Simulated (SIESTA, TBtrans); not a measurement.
## Green-function transport: 5 atomic layers of AlAs(001), As-terminated, between Pd(100) leads (relaxed at zero bias, lead layers held)

Which level of theory is enough for the transmission of 5 atomic layers of AlAs(001), As-terminated, between Pd(100) leads (relaxed at zero bias, lead layers held)? The current runs along the third cell vector; the first and last atoms are layers of the leads.

Calculated with SIESTA 5.4.2 and TBtrans 5.4.2; PBE, numerical atomic orbitals (DZP), PseudoDojo norm-conserving files converted to PSML; other levels are named step by step, in the first sound run; inputs show where later runs differ.

In doubt: a PseudoDojo file used here is known to give poor structures and forces, which bears on pressures, cells, forces and phonons.

## Step 1: Set-up

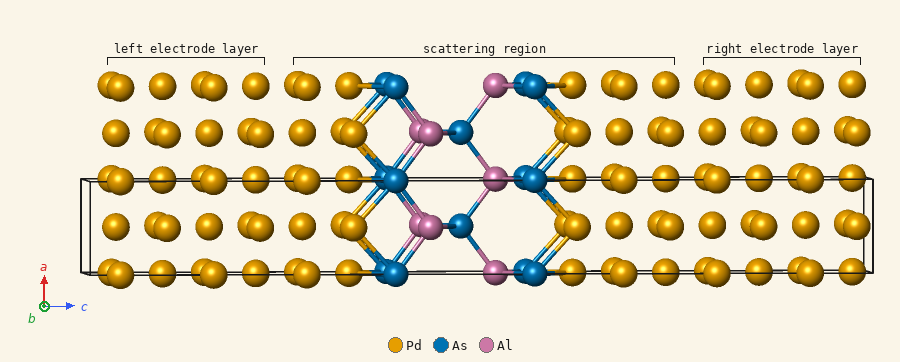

Start, viewed from the side, with the c axis across the page; palladium orange, arsenic blue, aluminium pink. 2×1×1 cells are drawn. Some periodic images of atoms are drawn too.

The cell holds 31 atoms: 26 Pd, 3 As and 2 Al. Cell: a = 3.940 Å, b = 3.940 Å, c = 33.087 Å, α = 90.0°, β = 90.0°, γ = 90.0°. Regions: left electrode layer, 8 atoms (8 Pd); scattering region, 15 atoms (10 Pd, 3 As and 2 Al); right electrode layer, 8 atoms (8 Pd). The structure's axis is c.

## Step 2: Relaxing the channel

Contact distances set the coupling to the leads, so they are relaxed before any transport step; the lead layers are held so that they stay copies of the electrode cell.

Contents of RELAX.fdf:

```
SystemLabel RELAX
NumberOfAtoms 31
NumberOfSpecies 3
%block ChemicalSpeciesLabel
  1 46 Pd
  2 33 As
  3 13 Al
%endblock ChemicalSpeciesLabel
LatticeConstant 1.0 Ang
%block LatticeVectors
  3.940000 0.000000 0.000000
  0.000000 3.940000 0.000000
  0.000000 0.000000 33.086943
%endblock LatticeVectors
AtomicCoordinatesFormat Ang
%block AtomicCoordinatesAndAtomicSpecies
  0.000000 0.000000 0.985000 1
  1.970000 1.970000 0.985000 1
  1.970000 0.000000 2.955000 1
  0.000000 1.970000 2.955000 1
  0.000000 0.000000 4.925000 1
  1.970000 1.970000 4.925000 1
  1.970000 0.000000 6.895000 1
  0.000000 1.970000 6.895000 1
  0.000000 0.000000 8.865000 1
  1.970000 1.970000 8.865000 1
  1.970000 0.000000 10.835000 1
  0.000000 1.970000 10.835000 1
  0.000000 0.000000 12.622372 2
  1.970000 0.000000 14.090422 3
  1.970000 1.970000 15.558472 2
  0.000000 1.970000 17.026521 3
  0.000000 0.000000 18.494571 2
  1.970000 0.000000 20.281943 1
  0.000000 1.970000 20.281943 1
  0.000000 0.000000 22.251943 1
  1.970000 1.970000 22.251943 1
  1.970000 0.000000 24.221943 1
  0.000000 1.970000 24.221943 1
  0.000000 0.000000 26.191943 1
  1.970000 1.970000 26.191943 1
  1.970000 0.000000 28.161943 1
  0.000000 1.970000 28.161943 1
  0.000000 0.000000 30.131943 1
  1.970000 1.970000 30.131943 1
  1.970000 0.000000 32.101943 1
  0.000000 1.970000 32.101943 1
%endblock AtomicCoordinatesAndAtomicSpecies
XC.Functional GGA
XC.Authors PBE
PAO.BasisSize DZP
PAO.EnergyShift 0.01 Ry
PAO.SplitNorm 0.15
Mesh.Cutoff 200 Ry
ElectronicTemperature 1200 K
Spin non-polarized
MaxSCFIterations 100
SCF.MustConverge false
SCF.DM.Tolerance 0.001
SCF.H.Tolerance 0.01 eV
SCF.Mixer.Method Pulay
SCF.Mixer.Weight 0.1
SCF.Mixer.History 8
WriteMullikenPop 1
%block kgrid.MonkhorstPack
  4 0 0 0.0
  0 4 0 0.0
  0 0 1 0.0
%endblock kgrid.MonkhorstPack
Diag.ParallelOverK true
MD.TypeOfRun Broyden
MD.Steps 14
MD.MaxForceTol 0.1 eV/Ang
MD.MaxDispl 0.15 Ang
Geometry.Must.Converge false
WriteForces true
WriteMDXmol true
%block Geometry.Constraints
  atom [1 -- 8]
  atom [24 -- 31]
%endblock Geometry.Constraints
```

On the command line:

```console
> OMP_NUM_THREADS=1 mpirun -n 4 siesta RELAX.fdf > relax.out
```

Log:

```text
[set-up: chosen lines alone; mixer, timer, moment and ruler lines and repeats of a warning are left out throughout]
                           *  WELCOME TO SIESTA  *
reinit: Reading from file RELAX.fdf
reinit: System Label: RELAX
Semicore shell(s) with  8 electrons included in the valence for Pd
Semicore shell(s) with 10 electrons included in the valence for As
%block PAO.Basis                 # Define Basis set
# WARNING: This information might be incomplete!
Pd                    5                    # Species label, number of l-shells
 n=4   0   1                         # n, l, Nzeta
   2.568
   1.000
 n=5   0   2                         # n, l, Nzeta
   7.504      5.540
   1.000      1.000
 n=4   1   1                         # n, l, Nzeta
   2.914
   1.000
 n=5   1   1                         # n, l, Nzeta
   7.504
   1.000
 n=4   2   2                         # n, l, Nzeta
   4.908      3.224
   1.000      1.000
As                    4                    # Species label, number of l-shells
 n=4   0   2                         # n, l, Nzeta
   4.878      3.442
   1.000      1.000
 n=4   1   2                         # n, l, Nzeta
   6.330      4.543
   1.000      1.000
 n=3   2   1                         # n, l, Nzeta
   2.547
   1.000
 n=4   2   1                         # n, l, Nzeta
   6.330
   1.000
Al                    2                    # Species label, number of l-shells
 n=3   0   2                         # n, l, Nzeta
   6.130      4.449
   1.000      1.000
 n=3   1   2 P   1                   # n, l, Nzeta, Polarization, NzetaPol
   7.969      5.883
   1.000      1.000
%endblock PAO.Basis
siesta: System type = bulk
initatomlists: Number of atoms, orbitals, and projectors:     31   574   558
redata: Spin configuration                          = none
redata: Mesh Cutoff                                 =   200.0000 Ry
redata: Max. number of SCF Iter                     =      100
Total number of electrons:   519.000000
siesta: k-grid: Number of k-points = 11
  [ 1 -- 8 ]
  [ 24 -- 31 ]
                        Begin Broyden opt. move =      0
Attempting to read DM from file... Failed...
InitMesh: MESH = 36 x 36 x 288 = 373248
InitMesh: Mesh cutoff (required, used) =   200.000   209.399 Ry
[...]
iscf     Eharris(eV)        E_KS(eV)     FreeEng(eV)     dDmax    Ef(eV) dHmax(eV)
   scf:    1  -104348.731001  -104560.061033  -104561.623799  1.293219 -4.767139 47.240560
   scf:    2   -60310.344323   -90315.639194   -90316.719736  1.231491 -2.872704814.976212
   scf:    3  -101346.800875  -104255.714432  -104256.966322  1.150214 -4.430904 96.848593
   scf:    4  -104601.044751  -104610.596410  -104612.239689  0.238996 -4.793087  7.216605
   scf:    5  -104532.053607  -104585.576851  -104587.212909  0.038475 -4.816941 33.229867
   scf:    6  -104608.214696  -104610.414033  -104612.053432  0.054092 -4.884741  9.992808
   scf:    7  -104610.751988  -104612.627739  -104614.262108  0.024782 -4.918229  3.947196
   scf:    8  -104610.607339  -104612.760048  -104614.394016  0.045389 -5.010835  4.154731
   scf:    9  -104612.434173  -104613.319065  -104614.951277  0.023456 -5.049850  2.517058
   scf:   10  -104613.584895  -104613.673595  -104615.294869  0.019052 -5.096452  2.524800
   scf:   11  -104613.583113  -104613.858640  -104615.480098  0.010430 -5.086496  1.432500
   scf:   12  -104613.945965  -104613.929506  -104615.546026  0.011895 -5.130377  0.322779
[... 87 or more further cycles, with the geometry moves between them ...]
   scf:    8  -104614.343991  -104614.207746  -104615.782798  0.005134 -5.100804  0.662430
   scf:    9  -104613.966976  -104614.147463  -104615.721683  0.002751 -5.102855  1.887729
   scf:   10  -104614.205890  -104614.216179  -104615.790976  0.001952 -5.101664  0.176460
   scf:   11  -104614.215581  -104614.216235  -104615.791381  0.000607 -5.101711  0.106883
   scf:   12  -104614.216596  -104614.216571  -104615.791714  0.000307 -5.101783  0.050329
   scf:   13  -104614.216407  -104614.216520  -104615.791783  0.000220 -5.101835  0.026476
   scf:   14  -104614.216461  -104614.216495  -104615.791792  0.000067 -5.101828  0.022798
   scf:   15  -104614.216413  -104614.216455  -104615.791800  0.000043 -5.101816  0.018742
   scf:   16  -104614.216402  -104614.216430  -104615.791804  0.000042 -5.101817  0.017661
   scf:   17  -104614.216402  -104614.216419  -104615.791804  0.000038 -5.101821  0.017842
   scf:   18  -104614.216093  -104614.216275  -104615.791804  0.000156 -5.101822  0.026061
   scf:   19  -104614.216403  -104614.216349  -104615.791815  0.000082 -5.101818  0.006559
SCF Convergence by DM+H criterion
max |DM_out - DM_in|         :     0.0000820095
max |H_out - H_in|      (eV) :     0.0065592276
SCF cycle converged after 19 iterations
[...]
siesta: E_KS(eV) =          -104614.2163
[...]
Max    0.058267    constrained
[...]
outcoor: Relaxed atomic coordinates (Ang):
[...]
siesta: Final energy (eV):
siesta:  Band Struct. =  -16634.486184
siesta:       Kinetic =   38387.131663
siesta:       Hartree =   95111.310934
siesta:         Edftu =       0.000000
siesta:       Eso     =       0.000000
siesta:    Ext. field =       0.000000
siesta:         Exch. =  -16003.060123
siesta:         Corr. =    -955.413492
siesta:     Bulk bias =       0.000000
siesta:   Exch.-corr. =  -16958.473615
siesta:  Ion-electron = -231505.538930
siesta:       Ion-ion =   10351.353601
siesta:       Ekinion =       0.000000
siesta: D3 dispersion =       0.000000
siesta:         Total = -104614.216349
siesta:         Fermi =      -5.101818
siesta: Atomic forces (eV/Ang):
siesta:      1   -0.000000   -0.000000    0.014327
siesta:      2   -0.000000    0.000000   -0.005426
siesta:      3   -0.000000    0.000000   -0.030984
siesta:      4   -0.000000    0.000000   -0.012356
siesta:      5   -0.000000   -0.000000   -0.036141
siesta:      6    0.000000    0.000000    0.034894
siesta:      7   -0.000000    0.000000    0.106316
siesta:      8   -0.000000   -0.000000    0.011094
siesta:      9   -0.000000    0.000000   -0.017913
siesta:     10    0.000000    0.000000    0.011413
siesta:     11    0.000000    0.000000    0.000506
siesta:     12   -0.000000    0.000000   -0.000254
siesta:     13   -0.000001    0.000000    0.037024
siesta:     14    0.000000   -0.000000    0.011168
siesta:     15    0.000000   -0.000000    0.001325
siesta:     16   -0.000000   -0.000000   -0.007454
siesta:     17   -0.000000    0.000002   -0.040906
siesta:     18   -0.000000    0.000000    0.000683
siesta:     19    0.000000   -0.000000   -0.006346
siesta:     20    0.000000    0.000000    0.012814
siesta:     21    0.000000    0.000000   -0.015596
siesta:     22   -0.000000   -0.000000   -0.058267
siesta:     23    0.000000   -0.000000   -0.054769
siesta:     24    0.000000    0.000000    0.020526
siesta:     25    0.000000    0.000000   -0.049056
siesta:     26    0.000000   -0.000000    0.007406
siesta:     27   -0.000000   -0.000000    0.027443
siesta:     28    0.000000    0.000000   -0.006149
siesta:     29    0.000000    0.000000    0.013588
siesta:     30   -0.000000    0.000000    0.008780
siesta:     31    0.000000   -0.000000    0.003715
siesta: ----------------------------------------
siesta:    Tot   -0.000000    0.000003   -0.018600
[...]
WARNING: BASIS_ENTHALPY and BASIS_HARRIS_ENTHALPY files are deprecated. They will be removed in future releases.
[...]
Mulliken Atomic Populations:
Atom #   charge [q] valence [e]  Species
     1    -0.000239   18.000239  Pd
     2    -0.001510   18.001510  Pd
     3     0.001073   17.998927  Pd
     4     0.002102   17.997898  Pd
     5     0.001013   17.998987  Pd
     6    -0.000076   18.000076  Pd
     7     0.001724   17.998276  Pd
     8     0.009469   17.990531  Pd
     9    -0.097350   18.097350  Pd
    10    -0.001435   18.001435  Pd
    11     0.037546   17.962454  Pd
    12    -0.068808   18.068808  Pd
    13     0.330262   14.669738  As
    14    -0.558015    3.558015  Al
    15     0.689111   14.310889  As
    16    -0.559352    3.559352  Al
    17     0.330873   14.669127  As
    18    -0.068083   18.068083  Pd
    19     0.037387   17.962613  Pd
    20    -0.097667   18.097667  Pd
    21    -0.001928   18.001928  Pd
    22     0.009203   17.990797  Pd
    23     0.001994   17.998006  Pd
    24     0.000823   17.999177  Pd
    25     0.000007   17.999993  Pd
    26     0.001810   17.998190  Pd
    27     0.001726   17.998274  Pd
    28     0.000329   17.999671  Pd
    29    -0.000912   18.000912  Pd
    30    -0.000569   18.000569  Pd
    31    -0.000505   18.000505  Pd
--------------------
 Total    -0.000000
[...]
Job completed
Job completed
```

It took 7.1 min on 4 MPI ranks of Arm Neoverse V1, shared host; peak memory 1.3 GiB.

Step by step:

| step | energy less that of the first step (eV) |
| --- | --- |
| 1 | 0.0000 |
| 2 | -0.1046 |
| 3 | -0.2769 |
| 4 | -0.2778 |

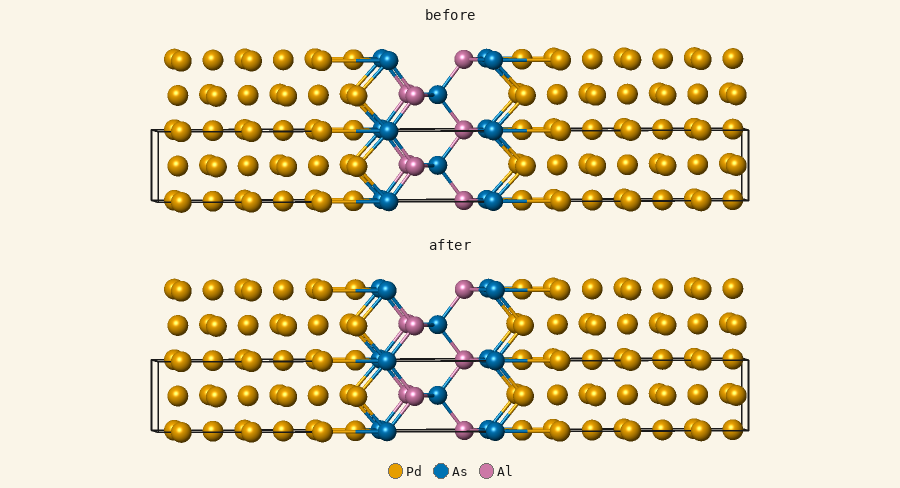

The structure before and after the relaxation, drawn at the same scale.

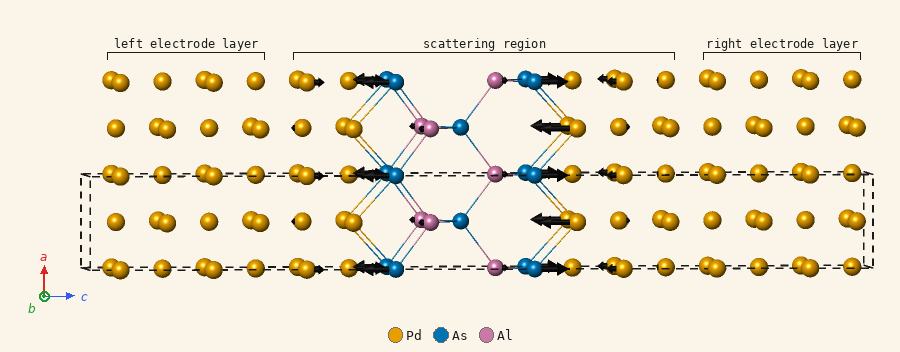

Displacements in the relaxation, exaggerated; the longest in the cell stands for 0.11 Å. 2×1×1 cells are drawn. Some periodic images of atoms are drawn too.

The atoms that moved most (Å):

| atom | dx | dy | dz | length |
| --- | --- | --- | --- | --- |
| Pd12 | 0.000 | 0.000 | 0.110 | 0.110 |
| Pd18 | 0.000 | 0.000 | -0.110 | 0.110 |
| As13 | 0.000 | 0.000 | -0.098 | 0.098 |
| As17 | 0.000 | 0.000 | 0.098 | 0.098 |
| Pd9 | 0.000 | 0.000 | 0.037 | 0.037 |
| Pd20 | 0.000 | 0.000 | -0.036 | 0.036 |
| Al16 | 0.000 | 0.000 | 0.021 | 0.021 |
| Al14 | 0.000 | 0.000 | -0.020 | 0.020 |

Final coordinates:

```xyz
31
Lattice="3.9400 0.0000 0.0000 0.0000 3.9400 0.0000 0.0000 0.0000 33.0869" Properties=species:S:1:pos:R:3 pbc="T T T"
Pd    0.0000    0.0000    0.9850
Pd    1.9700    1.9700    0.9850
Pd    1.9700    0.0000    2.9550
Pd    0.0000    1.9700    2.9550
Pd    0.0000    0.0000    4.9250
Pd    1.9700    1.9700    4.9250
Pd    1.9700    0.0000    6.8950
Pd    0.0000    1.9700    6.8950
Pd    0.0000    0.0000    8.9023
Pd    1.9700    1.9700    8.8512
Pd    1.9700    0.0000   10.8295
Pd    0.0000    1.9700   10.9450
As    0.0000    0.0000   12.5240
Al    1.9700    0.0000   14.0705
As    1.9700    1.9700   15.5596
Al    0.0000    1.9700   17.0477
As    0.0000    0.0000   18.5921
Pd    1.9700    0.0000   20.1722
Pd    0.0000    1.9700   20.2885
Pd    0.0000    0.0000   22.2159
Pd    1.9700    1.9700   22.2649
Pd    1.9700    0.0000   24.2268
Pd    0.0000    1.9700   24.2149
Pd    0.0000    0.0000   26.1919
Pd    1.9700    1.9700   26.1919
Pd    1.9700    0.0000   28.1619
Pd    0.0000    1.9700   28.1619
Pd    0.0000    0.0000   30.1319
Pd    1.9700    1.9700   30.1319
Pd    1.9700    0.0000   32.1019
Pd    0.0000    1.9700   32.1019
```

Numbers from this step:

- free energy: -104615.7918 eV
- Fermi energy: -5.102 eV
- orbitals: 574
- largest force component on a free atom: 0.05827 eV/Å
- geometry steps: 5

The path lists 4 of the run's 5 geometries; the energy of the last one is missing from the table. From the first geometry to the last the energy changes by -0.289 eV.

[end of part 1 of 3]

[Logs are printed without paths, hosts, clocks, repeated set-up lines and the standing remarks that a program may print on its own settings, such as how far it seeks lower states.]

[Hosts, paths, dates, database ids (printed as entryN), source tags and the programs' standing remarks are cut or masked in the printed files.]

[The hand estimate by Mott's formula is printed only where it lies within 25 % of the full integral.]
